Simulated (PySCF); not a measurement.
# C5H9NO3Si (SMILES OCCc1nocc1O[SiH3]): what the fields show

The calculation's input:

```
{"job": {"kind": "nmr", "xc": "PBE0", "basis": "pcSseg-1"}, "charge": 0, "multiplicity": 1}
O     -3.464206    -0.640643    -0.239488
C     -2.705385     0.532790    -0.197791
C     -1.462625     0.399875     0.696705
C     -0.480177    -0.547226     0.105227
N     -0.809616    -1.710985    -0.392056
O      0.308589    -2.298907    -0.872347
C      1.355067    -1.486311    -0.667900
C      0.926536    -0.346075    -0.048203
O      1.596610     0.737063     0.348375
Si     3.163578     1.161118     0.161254
H     -2.868840    -1.371968    -0.464458
H     -2.390214     0.831509    -1.210248
H     -3.364061     1.308433     0.201491
H     -0.979760     1.369448     0.825288
H     -1.778871     0.031547     1.675848
H      2.317198    -1.817282    -1.000289
H      4.033344     0.162227     0.782328
H      3.112179     2.434056     0.858251
H      3.480852     1.260580    -1.263647
```

Launched as:

```sh
OMP_NUM_THREADS=1 python probes_run.py task.json out
```

Geometry: GFN2-xTB.

Theory: PBE0/pcSseg-1, SCF density, gas phase, non-relativistic (PySCF).

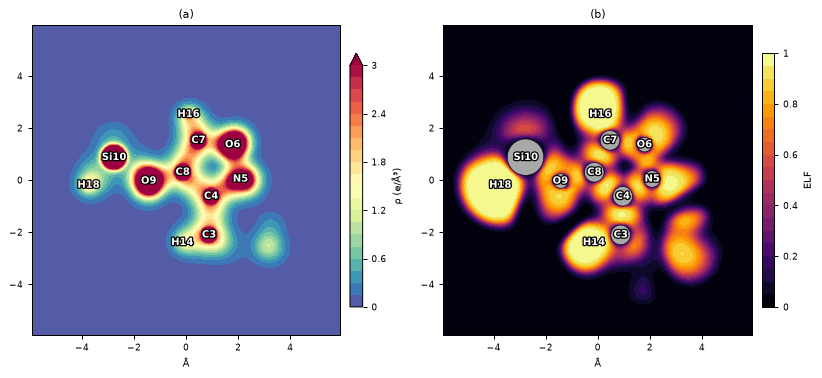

Figure 1. (a) total electron density; (b) ELF on the plane of atoms C7, C8 and O9. Grey discs cover the atomic cores in the ELF map.

Q: Read the bonding off the picture.

A: The section cuts through C, N, O, Si and H sites.
C–N (1.31 Å): ρ at the midpoint is about 2.7 e/Å³; the ELF peaks at about 0.90 between the atoms (a covalent bond).
C–O (1.33 Å): ρ is about 2.4 e/Å³ halfway; the ELF peaks at about 0.90 between the atoms, as expected for a shared but strongly polarised pair.
N–O (1.35 Å): ρ at the midpoint is about 2.5 e/Å³; the ELF peaks at about 0.85 between the atoms; localised, covalent bonding.
C–C (1.37 Å): ρ at the midpoint is about 2.2 e/Å³; the ELF peaks at about 0.95 between the atoms, as expected for localised, covalent bonding.
Si–O (1.63 Å): ρ at the midpoint is about 1.1 e/Å³; the ELF peaks at about 0.85 between the atoms: a shared but strongly polarised pair.
The ELF also peaks beside O1, O9, N5 and O6, away from the bonds: lone-pair regions.

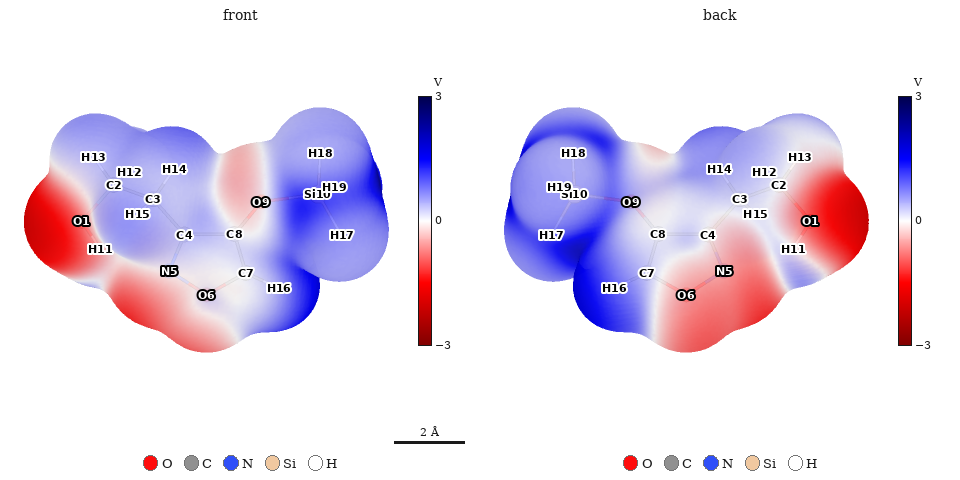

Figure 2. The electrostatic potential painted on the density surface at 0.002 e/bohr³, seen from the front and from behind; red is negative and blue positive.

Q: Which sites attract a positive test charge, and which a negative one?

A: A positive charge is drawn to the negative regions and a negative charge to the positive ones. The most negative region (about −2.0 V) lies over O1, the most positive (about +2.3 V) over Si10. O1 is a likely acceptor of a hydrogen bond.

Q: How polar is the molecule by this calculation?

A: Its dipole moment is 5.26 D.

Timing: the PBE0/pcSseg-1 NMR shielding run behind this (19 atoms in its input) took 1.7 min on one thread of Arm Neoverse N1, with a peak memory of 1.1 GiB. The host was shared with other jobs.
